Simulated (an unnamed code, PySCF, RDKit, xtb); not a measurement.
# Solving MgAlNH3OF, step by step, part 2 of 2

Only the formula MgAlNH3OF is given. Aim: find the structure of lowest free energy at 298.15 K, then its properties.

xtb, the unnamed code and PySCF; isolated molecules.

**10. c266a at MP2/def2-TZVPP**

Contents of input.yaml:

```yaml
crystal:
  periodic: [false, false, false]
  atoms:
    - {symbol: Al, position_ang: [-1.198405, -2.364495, -1.981925]}
    - {symbol: F, position_ang: [1.118060, 0.779087, 0.183811]}
    - {symbol: Mg, position_ang: [0.208478, -0.569026, -0.519234]}
    - {symbol: N, position_ang: [-0.596546, -0.659259, -2.586859]}
    - {symbol: O, position_ang: [-0.589568, -2.296089, -0.418426]}
    - {symbol: H, position_ang: [0.081064, -0.630030, -3.354066]}
    - {symbol: H, position_ang: [-1.300333, 0.037733, -2.846619]}
    - {symbol: H, position_ang: [-2.013321, -3.384444, -2.853491]}
basis:
  gaussian: {orbitals: def2-TZVPP}
correlation: {method: mp2, frozen_orbitals: {F: 1, O: 1, "N": 1, Al: 5, H: 0, Mg: 1}}
```

On the command line:

```
$ dft run input.yaml --threads 1 --pin off --max-ram 2610MiB --events-out events.jsonl --progress --plain --runs-dir runs
```

Log, cut to the lines that bear on the results:

```text
Warning: RAYON_NUM_THREADS=1 ignored (pool sized by the plan → 1); use --threads N
Functional definition: HF
  name "HF"
[...]
1360 factors; integrals over basis functions are off by at most 9.5e-4 eV
[...]
mean field -18295.36533221 eV, -672.3422749146 hartree, gradient 2.5e-6 eV, S^2 0.000000; 0 other end points of the search recorded, 0 dependent functions left out
9 core orbitals not correlated, not the lowest: weight in the atoms' cores, before any rotation towards them, 1.000 or more for the frozen orbitals, at most 0.000 for the correlated occupied ones
reference -18295.36533221 eV, -672.3422749146 hartree; 17, 17 occupied and 183, 183 virtual orbitals, 1360 factors
second order -27.05708875 eV of doubles, -0.00000000 eV of singles
Total energy: -18322.42242095 eV, -673.3366045861 hartree
```

Wall time 13 s (1 thread of Intel Xeon at 2.50GHz (Skylake/Cascade Lake), shared host).

**11. c415a at CCSD(T)/def2-SVP**

Contents of input.yaml:

```yaml
crystal:
  periodic: [false, false, false]
  atoms:
    - symbol: Al
      position_ang: [-0.168491, -2.109320, -0.047229]
    - symbol: F
      position_ang: [0.874096, -2.985045, -5.113213]
    - symbol: Mg
      position_ang: [0.509850, -2.668024, -3.418887]
    - symbol: N
      position_ang: [-1.125223, -0.731533, 0.534432]
    - symbol: O
      position_ang: [0.130603, -2.331520, -1.703327]
    - symbol: H
      position_ang: [-1.545522, -0.007564, -0.040416]
    - symbol: H
      position_ang: [-1.330552, -0.557805, 1.513994]
    - symbol: H
      position_ang: [0.390166, -3.115198, 1.036471]
basis:
  gaussian:
    orbitals: def2-SVP
correlation:
  method: ccsd_t
  frozen_orbitals: {F: 1, O: 1, "N": 1, Al: 5, H: 0, Mg: 1}
```

On the command line:

```
$ dft run input.yaml --threads 1 --pin off --max-ram 2610MiB --events-out events.jsonl --progress --plain --runs-dir runs
```

Log, cut to the lines that bear on the results:

```text
Warning: RAYON_NUM_THREADS=1 ignored (pool sized by the plan → 1); use --threads N
Functional definition: HF
  name "HF"
[...]
862 factors; integrals over basis functions are off by at most 1.2e-3 eV
[...]
mean field -18283.48857187 eV, -671.9058120227 hartree, gradient 1.7e-6 eV, S^2 0.000000; 0 other end points of the search recorded, 0 dependent functions left out
9 core orbitals not correlated, not the lowest: weight in the atoms' cores, before any rotation towards them, 1.000 or more for the frozen orbitals, at most 0.000 for the correlated occupied ones
reference -18283.48857187 eV, -671.9058120227 hartree; 17, 17 occupied and 67, 67 virtual orbitals, 862 factors
second order -17.59323119 eV of doubles, -0.00000000 eV of singles
cycle   1  -17.57201653 eV  change    2.1e-2 eV  update   1.2e-1
[...]
cycle   9  -18.13237536 eV  change    2.1e-8 eV  update   3.4e-5
perturbative correction -0.36558534 eV, -0.0134350136 hartree
Total energy: -18301.98653258 eV, -672.5855995402 hartree
```

Wall time 22 s (1 thread of Intel Xeon at 2.50GHz (Skylake/Cascade Lake), shared host).

**12. The ranking**

Energies in kcal/mol from c007a; G adds the thermal terms to the CCSD(T)/def2-SVP + MP2/def2-TZVPP - MP2/def2-SVP energy. The columns left of the relaxed level are at the tight-binding geometries.

```csv
label,SMILES,spin,GFN2-xTB,HF/STO-3G,r2SCAN-D4/def2-SVP,B3LYP-D3(BJ)/def2-SVP,HF/def2-SVP,MP2/def2-SVP,CCSD(T)/def2-SVP + MP2/def2-TZVPP - MP2/def2-SVP,G,share at equilibrium,T1
c007a,[NH2][Al]([F])[O][MgH],singlet,0.0,0.0,0.0,0.0,0.0,0.0,0.0,0.0,99.9 %,0.013
c415a,[NH2][AlH][O][Mg][F],singlet,14.7,13.5,9.8,-0.1,1.8,-1.1,3.8,4.3,0.1 %,0.015
c266a,[F][Mg]1[NH2][AlH][O]1 ‡,singlet,18.7,-17.8,-2.4,-2.8,5.7,-3.3,3.0,5.1,< 0.1 %,0.015
c096b,[F][Al]1[NH2][MgH][O]1 ‡,singlet,-2.3,-12.2,1.6,2.5,10.3,2.4,4.2,5.7,< 0.1 %,0.014
```

‡ marks the bonded skeleton alone, with all bonds drawn single: no Lewis structure was assigned that passes a check against the bond lengths.

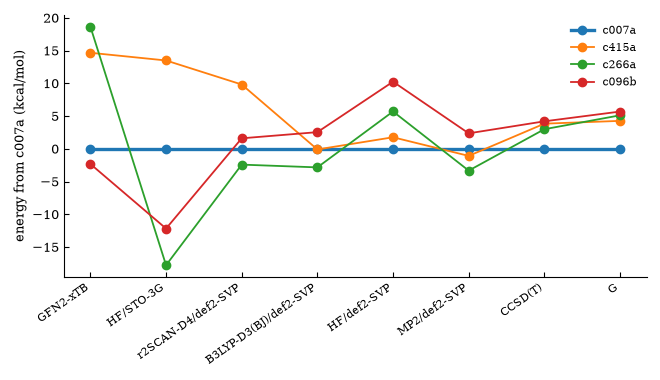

The finalists at each level, measured from c007a.

Lowest found: c007a, `[NH2][Al]([F])[O][MgH]`, a singlet of point group Cs. Bond lengths: Al1–F2 1.671 Å, Al1–N4 1.766 Å, Al1–O5 1.682 Å, Mg3–O5 1.803 Å, N4–H6 1.014 Å, N4–H7 1.015 Å, Mg3–H8 1.685 Å. Angles: F2–Al1–N4 115.3°, F2–Al1–O5 120.5°, N4–Al1–O5 124.2°, Al1–O5–Mg3 173.9°, Al1–N4–H6 125.2°, Al1–N4–H7 124.3°, O5–Mg3–H8 178.6°, H6–N4–H7 110.4°.

```xyz
8

Al    0.4532    1.8057   -1.4276
F     1.3710    2.3298   -0.1331
Mg   -0.7546   -1.4567   -1.3145
N     0.2099    2.9943   -2.7105
O    -0.1711    0.2437   -1.4551
H    -0.3202    2.8374   -3.5607
H     0.5857    3.9367   -2.6963
H    -1.3192   -3.0419   -1.2204
```

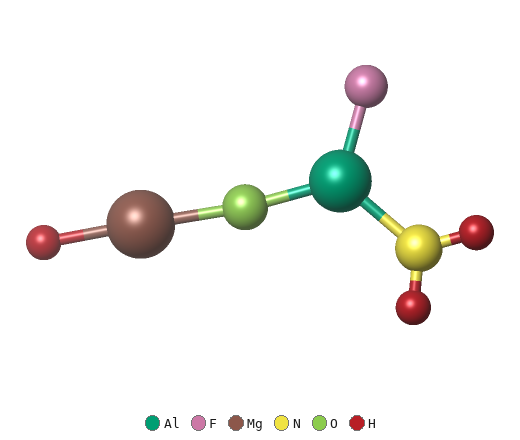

The lowest structure found, seen from a chosen angle (aluminium teal, fluorine pink, magnesium brown, nitrogen yellow, oxygen green, hydrogen red).

**13. Density, orbitals and dipole (PBE0/def2-TZVPD)**

Contents of input.yaml:

```yaml
crystal:
  periodic: [false, false, false]
  atoms:
    - {symbol: Al, position_ang: [0.453215, 1.805733, -1.427605]}
    - {symbol: F, position_ang: [1.370977, 2.329850, -0.133050]}
    - {symbol: Mg, position_ang: [-0.754641, -1.456720, -1.314514]}
    - {symbol: "N", position_ang: [0.209892, 2.994303, -2.710482]}
    - {symbol: O, position_ang: [-0.171078, 0.243748, -1.455099]}
    - {symbol: H, position_ang: [-0.320237, 2.837371, -3.560700]}
    - {symbol: H, position_ang: [0.585650, 3.936688, -2.696263]}
    - {symbol: H, position_ang: [-1.319161, -3.041906, -1.220389]}
basis:
  gaussian:
    orbitals: def2-TZVPD
output: {forces: true, orbitals: {seedname: orbitals}}
hamiltonian:
  xc: pbe0
```

On the command line:

```
$ dft run input.yaml --threads 1 --pin off --max-ram 2610MiB --events-out events.jsonl --progress --plain --runs-dir runs
```

Log, cut to the lines that bear on the results:

```text
Warning: RAYON_NUM_THREADS=1 ignored (pool sized by the plan → 1); use --threads N
Functional definition: PBE0
  name "PBE0"
[...]
1315 factors; their error is unknown
[...]
mean field -18340.29440192 eV, -673.9933877726 hartree, gradient 6.1e-5 eV, S^2 0.000000; 0 other end points of the search recorded, 0 dependent functions left out
[...]
reference -18340.29445342 eV, -673.9933896653 hartree; 26, 26 occupied and 196, 196 virtual orbitals, 1315 factors
[...]
Atom 3 at     0.209892     2.994303    -2.710482 Å, force    -0.031318     0.193037    -0.193442 eV/Å
Atom 4 at    -0.171078     0.243748    -1.455099 Å, force     0.179647     0.465413    -0.004327 eV/Å
Atom 5 at    -0.320237     2.837371    -3.560700 Å, force     0.194039     0.050390     0.315873 eV/Å
Atom 6 at     0.585650     3.936688    -2.696263 Å, force    -0.134771    -0.340130    -0.003199 eV/Å
Atom 7 at    -1.319161    -3.041906    -1.220389 Å, force    -0.018233    -0.052345     0.003758 eV/Å
Dipole moment:    -0.249303    -0.148962    -0.347406 e Å
```

It took 26 s on 1 thread of Intel Xeon at 2.50GHz (Skylake/Cascade Lake), shared host; peak memory 0.58 GiB.

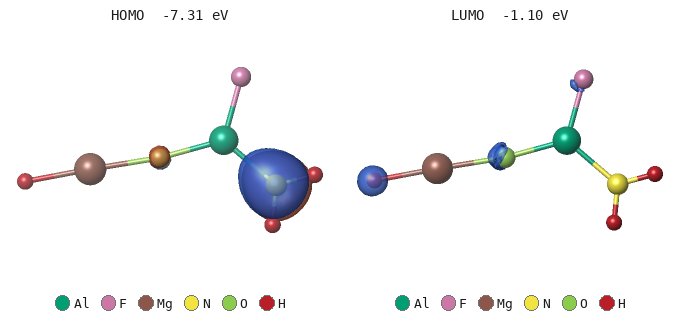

Frontier orbitals of this run, surfaces at ±0.2 Å^-3/2.

**14. Frequencies after a tight-binding relaxation (GFN2-xTB)**

Contents of start.xyz:

```xyz
8
c007a
Al     0.453215     1.805733    -1.427605
F      1.370977     2.329850    -0.133050
Mg    -0.754641    -1.456720    -1.314514
N      0.209892     2.994303    -2.710482
O     -0.171078     0.243748    -1.455099
H     -0.320237     2.837371    -3.560700
H      0.585650     3.936688    -2.696263
H     -1.319161    -3.041906    -1.220389
```

On the command line:

```
$ xtb start.xyz --gfn 2 --ohess tight
```

Log, cut to the lines that bear on the results:

```text
[...]
         ::                     SUMMARY                     ::
         :::::::::::::::::::::::::::::::::::::::::::::::::::::
         :: total energy             -15.054350035311 Eh    ::
         :: gradient norm              0.000114894480 Eh/a0 ::
         :: HOMO-LUMO gap              2.328570426016 eV    ::
         ::.................................................::
         :: SCC energy               -15.148918862165 Eh    ::
         :: -> isotropic ES            0.147196460763 Eh    ::
         :: -> anisotropic ES          0.009558541944 Eh    ::
         :: -> anisotropic XC         -0.001461187450 Eh    ::
         :: -> dispersion             -0.003446255173 Eh    ::
         :: repulsion energy           0.094568826855 Eh    ::
         :: add. restraining           0.000000000000 Eh    ::
         :: total charge               0.000000000000 e     ::
         :::::::::::::::::::::::::::::::::::::::::::::::::::::
[...]
          | TOTAL ENERGY              -15.054350035312 Eh   |
          | TOTAL ENTHALPY            -15.011209630745 Eh   |
          | TOTAL FREE ENERGY         -15.054974562013 Eh   |
          | GRADIENT NORM               0.000114864535 Eh/α |
[...]
```

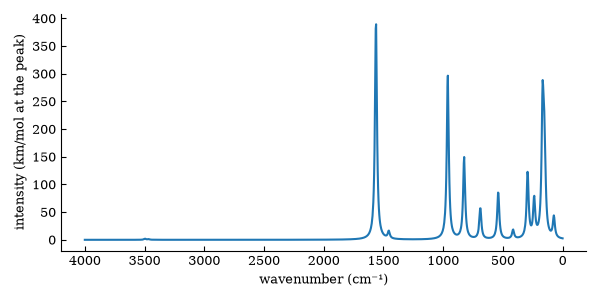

Harmonic infrared spectrum, unscaled, lines broadened by 10 cm⁻¹.

**15. Electronic excitations (TD-PBE0/def2-SVPD)**

An in-house driver calls PySCF's response routines at TD-PBE0/def2-SVPD; it has no typed input.

Log:

```text
coarse grid: 8344 points
cycle   1  E = -673.2446842671  dE =  1.825e-01  |g| = 1.115e+00  |ddm| = 8.097e+00
cycle   2  E = -672.3179598170  dE =  9.267e-01  |g| = 2.301e+00  |ddm| = 3.869e+00
cycle   3  E = -673.4712704044  dE = -1.153e+00  |g| = 3.272e-01  |ddm| = 2.953e+00
cycle   4  E = -673.4903911620  dE = -1.912e-02  |g| = 1.416e-01  |ddm| = 4.822e-01
cycle   5  E = -673.4940448787  dE = -3.654e-03  |g| = 1.039e-02  |ddm| = 1.826e-01
cycle   6  E = -673.4940776227  dE = -3.274e-05  |g| = 2.935e-03  |ddm| = 3.553e-02
cycle   7  E = -673.4940789716  dE = -1.349e-06  |g| = 1.748e-03  |ddm| = 6.726e-03
final grid: 73344 points
cycle   8  E = -673.5752570505  dE = -3.951e-06  |g| = 9.839e-03  |ddm| = 6.829e-02
cycle   9  E = -673.5752167736  dE =  4.028e-05  |g| = 1.707e-02  |ddm| = 2.392e-02
cycle  10  E = -673.5752770162  dE = -6.024e-05  |g| = 1.273e-03  |ddm| = 1.682e-02
cycle  11  E = -673.5752773346  dE = -3.184e-07  |g| = 1.794e-04  |ddm| = 1.598e-03
cycle  12  E = -673.5752773410  dE = -6.352e-09  |g| = 4.164e-05  |ddm| = 2.857e-04
cycle  13  E = -673.5752773412  dE = -2.137e-10  |g| = 2.310e-05  |ddm| = 6.212e-05
converged SCF energy = -673.5752773412

Static polarisability (au): isotropic 59.661, principal 53.172 56.009 69.802

Singlet excitations
state   eV       nm        f      main configurations
  1   5.2495    236.2   0.01154   H->L 0.93
  2   6.0545    204.8   0.03354   H-2->L 0.95
  3   6.2707    197.7   0.04675   H-3->L 0.48, H->L+2 0.35, H->L+3 0.12
  4   6.3065    196.6   0.00026   H->L+1 0.97
  5   6.3153    196.3   0.01297   H->L+2 0.62, H-3->L 0.29
  6   6.4252    193.0   0.01353   H->L+3 0.77, H-3->L 0.15
  7   6.4578    192.0   0.20743   H-1->L 0.94
  8   6.6643    186.0   0.26628   H-1->L+1 0.92

Triplet excitations (Tamm-Dancoff, eV): 5.0158 5.1476 5.7564
```

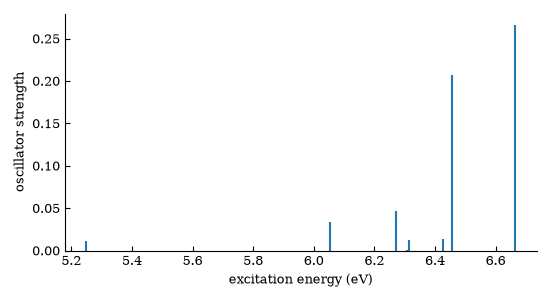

Vertical excitations as sticks.

The roots found:

| excited state | energy (eV) | strength |
| --- | --- | --- |
| 1 | 5.250 | 0.0115 |
| 2 | 6.054 | 0.0335 |
| 3 | 6.271 | 0.0467 |
| 4 | 6.306 | 0.0003 |
| 5 | 6.315 | 0.0130 |
| 6 | 6.425 | 0.0135 |
| 7 | 6.458 | 0.2074 |
| 8 | 6.664 | 0.2663 |

**16. NMR shieldings (GIAO PBE0/pcSseg-1)**

An in-house driver calls PySCF's response routines at GIAO PBE0/pcSseg-1; it has no typed input.

Log:

```text
coarse grid: 8344 points
cycle   1  E = -673.5309288525  dE =  2.284e-01  |g| = 1.187e+00  |ddm| = 2.802e+00
cycle   2  E = -672.7559346892  dE =  7.750e-01  |g| = 2.237e+00  |ddm| = 1.957e+00
cycle   3  E = -673.7686571791  dE = -1.013e+00  |g| = 3.395e-01  |ddm| = 1.522e+00
cycle   4  E = -673.7890405648  dE = -2.038e-02  |g| = 1.205e-01  |ddm| = 2.471e-01
cycle   5  E = -673.7913350497  dE = -2.294e-03  |g| = 9.564e-03  |ddm| = 5.979e-02
cycle   6  E = -673.7913610587  dE = -2.601e-05  |g| = 2.181e-03  |ddm| = 1.147e-02
cycle   7  E = -673.7913620694  dE = -1.011e-06  |g| = 4.890e-04  |ddm| = 2.138e-03
final grid: 73344 points
cycle   8  E = -673.8338683164  dE = -1.137e-05  |g| = 8.932e-03  |ddm| = 1.022e-02
cycle   9  E = -673.8338393352  dE =  2.898e-05  |g| = 1.515e-02  |ddm| = 1.260e-02
cycle  10  E = -673.8338827193  dE = -4.338e-05  |g| = 1.189e-03  |ddm| = 8.366e-03
cycle  11  E = -673.8338829253  dE = -2.060e-07  |g| = 3.670e-04  |ddm| = 7.423e-04
cycle  12  E = -673.8338829509  dE = -2.559e-08  |g| = 5.473e-05  |ddm| = 2.162e-04
cycle  13  E = -673.8338829513  dE = -4.329e-10  |g| = 2.241e-05  |ddm| = 3.690e-05
converged SCF energy = -673.8338829513

GIAO shielding tensors (ppm)
atom      isotropic    diamagn.    paramagn.     s11        s22        s33       span
  0 Al     463.715     796.591    -332.876    401.092    449.056    540.996    139.903
  1 F      373.714     472.048     -98.335    324.575    337.614    458.953    134.378
  2 Mg     508.013     710.071    -202.058    406.637    407.496    709.908    303.271
  3 N      268.901     316.974     -48.072    234.008    284.098    288.598     54.589
  4 O      320.746     403.291     -82.545    281.353    283.554    397.331    115.978
  5 H       31.480      29.611       1.870     24.137     27.294     43.010     18.874
  6 H       31.382      28.338       3.044     23.986     26.823     43.338     19.352
  7 H       26.621      26.725      -0.104     23.846     23.853     32.163      8.317
```

Isotropic shieldings (absolute, not shifts):

| atoms | shielding (ppm) |
| --- | --- |
| Al1 | 463.7 |
| F2 | 373.7 |
| Mg3 | 508.0 |
| N4 | 268.9 |
| O5 | 320.7 |
| H6 | 31.48 |
| H7 | 31.38 |
| H8 | 26.62 |

**17. The cation at the same geometry (PBE0/def2-TZVPD)**

Changes to input.yaml since step 13:

```diff
@@ -1 +1,4 @@
+basis:
+  gaussian:
+    orbitals: def2-TZVPD
 crystal:
@@ -11,6 +14,6 @@
     - {symbol: H, position_ang: [-1.319161, -3.041906, -1.220389]}
-basis:
-  gaussian:
-    orbitals: def2-TZVPD
-output: {forces: true, orbitals: {seedname: orbitals}}
+total_charge: 1
+magnetization:
+  spin_polarized: true
+  initial_magnetization: 1
 hamiltonian:
```

On the command line:

```
$ dft run input.yaml --threads 1 --pin off --max-ram 2610MiB --events-out events.jsonl --progress --plain --runs-dir runs
```

Log, cut to the lines that bear on the results:

```text
Warning: RAYON_NUM_THREADS=1 ignored (pool sized by the plan → 1); use --threads N
Functional definition: PBE0
  name "PBE0"
[...]
1315 factors; their error is unknown
[...]
mean field -18330.87385219 eV, -673.6471889556 hartree, gradient 2.7e-5 eV, S^2 0.762917; 5 other end points of the search recorded, 0 dependent functions left out
reference -18330.87390318 eV, -673.6471908294 hartree; 26, 25 occupied and 196, 197 virtual orbitals, 1315 factors
Total energy: -18330.87390318 eV, -673.6471908294 hartree
```

Wall time 1.9 min (1 thread of Intel Xeon at 2.50GHz (Skylake/Cascade Lake), shared host); peak memory 0.7 GiB.

Difference from the parent: 9.42 eV.

**18. The anion at the same geometry (PBE0/def2-TZVPD)**

Changes to input.yaml since step 17:

```diff
@@ -1,4 +1 @@
-basis:
-  gaussian:
-    orbitals: def2-TZVPD
 crystal:
@@ -14,3 +11,6 @@
     - {symbol: H, position_ang: [-1.319161, -3.041906, -1.220389]}
-total_charge: 1
+basis:
+  gaussian:
+    orbitals: def2-TZVPD
+total_charge: -1
 magnetization:
@@ -20 +20,3 @@
   xc: pbe0
+scf:
+  lower_state_search: "off"
```

On the command line:

```
$ dft run input.yaml --threads 1 --pin off --max-ram 2610MiB --events-out events.jsonl --progress --plain --runs-dir runs
```

Log, cut to the lines that bear on the results:

```text
Warning: RAYON_NUM_THREADS=1 ignored (pool sized by the plan → 1); use --threads N
Functional definition: PBE0
  name "PBE0"
[...]
1315 factors; their error is unknown
[...]
mean field -18340.22608864 eV, -673.9908773058 hartree, gradient 3.7e-6 eV, S^2 0.751857; 0 other end points of the search recorded, 0 dependent functions left out
reference -18340.22614092 eV, -673.9908792269 hartree; 27, 26 occupied and 195, 196 virtual orbitals, 1315 factors
Total energy: -18340.22614092 eV, -673.9908792269 hartree
Checks for a lower state left out: stability, starts, cluster_reference, orbital_swaps, neighbouring_geometries, increment
```

Run time: 28 s. Hardware: 1 thread of Intel Xeon at 2.50GHz (Skylake/Cascade Lake), shared host; peak memory 0.61 GiB.

Parent less the species with the added electron: -0.07 eV. The extra electron isn't bound at this geometry, so the number measures the basis, not the molecule.

**19. The triplet at the same geometry (PBE0/def2-TZVPD)**

Changes to input.yaml since step 18:

```diff
@@ -14,9 +14,6 @@
     orbitals: def2-TZVPD
-total_charge: -1
+hamiltonian:
+  xc: {name: PBE0}
 magnetization:
   spin_polarized: true
-  initial_magnetization: 1
-hamiltonian:
-  xc: pbe0
-scf:
-  lower_state_search: "off"
+  initial_magnetization: 2
```

On the command line:

```
$ dft run input.yaml --threads 1 --pin off --max-ram 2610MiB --events-out events.jsonl --progress --plain --runs-dir runs
```

Log:

```text
Warning: RAYON_NUM_THREADS=1 ignored (pool sized by the plan → 1); use --threads N
Functional definition: PBE0
  name "PBE0"
  parameter a = 0.25
  parameter kappa = 0.804
  parameter beta = 0.06672455060314922
  exchange = (1 - a)*pbe_x(kappa = kappa, mu = beta*pi^2/3) + a*exact_x
  correlation = pbe_c(beta = beta)
1315 factors; their error is unknown
mean field evaluation 1: about -18312.6262 eV, gradient 7.2e1 eV
mean field evaluation 2: about -18007.1183 eV, gradient 1.9e2 eV
mean field evaluation 4: about -18325.3178 eV, gradient 4.5e1 eV
mean field evaluation 8: about -18334.9172 eV, gradient 3.4e0 eV
mean field evaluation 16: about -18335.0722 eV, gradient 4.2e-2 eV
mean field evaluation 32: about -18335.0722 eV, gradient 3.2e-5 eV
mean field evaluation 64: about -18335.0291 eV, gradient 1.0e0 eV
mean field evaluation 96: about -18335.1719 eV, gradient 7.9e-6 eV
```

Run time: 5 min. Hardware: 1 thread of Intel Xeon at 2.50GHz (Skylake/Cascade Lake), shared host.

Time ran out before the run finished.

**20. What came out**

The summary covers parts 1 to 2.

```
                                                        quantity                                                                     value
                                          lowest structure found                                       [NH2][Al]([F])[O][MgH], singlet, Cs
                                                   next finalist                   [NH2][AlH][O][Mg][F], singlet, 4.3 kcal/mol higher in G
                       share at equilibrium, among the finalists                                                                    99.9 %
                                                          funnel  78 starts, 55 minima at GFN2-xTB, 17 screening runs, 6 relaxed, 4 ranked
harmonic wavenumbers, lowest and highest (B3LYP-D3(BJ)/def2-SVP)                                                          62 and 3673 cm⁻¹
                             rotational constants, same geometry                                              0.219, 0.05107, 0.04141 cm⁻¹
                                 dipole moment (PBE0/def2-TZVPD)                                                                    2.17 D
                                   HOMO energy (PBE0/def2-TZVPD)                                                                  -7.31 eV
                                   LUMO energy (PBE0/def2-TZVPD)                                                                  -1.10 eV
                                 HOMO–LUMO gap (PBE0/def2-TZVPD)                                                                   6.21 eV
                           lowest excitation (TD-PBE0/def2-SVPD)                                                       5.25 eV (f = 0.012)
                    strongest of the states computed, same level                                                       6.66 eV (f = 0.266)
             lowest triplet excitation, same level, Tamm-Dancoff                                                                   5.02 eV
                                      vertical ionisation energy                                                                   9.42 eV
                                      vertical electron affinity                        -0.07 eV (unbound: the value depends on the basis)
```

What this shows: `[NH2][Al]([F])[O][MgH]` comes out lowest. Among the finalists first place is clear (4.3 kcal/mol); structures outside the list aren't covered. HF/def2-SVP already puts its bonding pattern lowest among the structures in one piece; GFN2-xTB favours the singlet [F][Al]1[NH2][MgH][O]1 ‡; HF/STO-3G, r2SCAN-D4/def2-SVP, B3LYP-D3(BJ)/def2-SVP and MP2/def2-SVP favour the singlet [F][Mg]1[NH2][AlH][O]1 ‡. Lowest found is not proven lowest: the search is finite, and each finalist counts with one conformer. Patterns outside the rules of the enumeration were met only by chance. Bonds to the alkali or alkaline-earth atom are largely ionic, and its place along soft bends is ill-defined. The lowest isomer need not be the one that is made and kept in a bottle, which depends on barriers.

‡ marks the bonded skeleton alone, with all bonds drawn single: no Lewis structure was assigned that passes a check against the bond lengths.
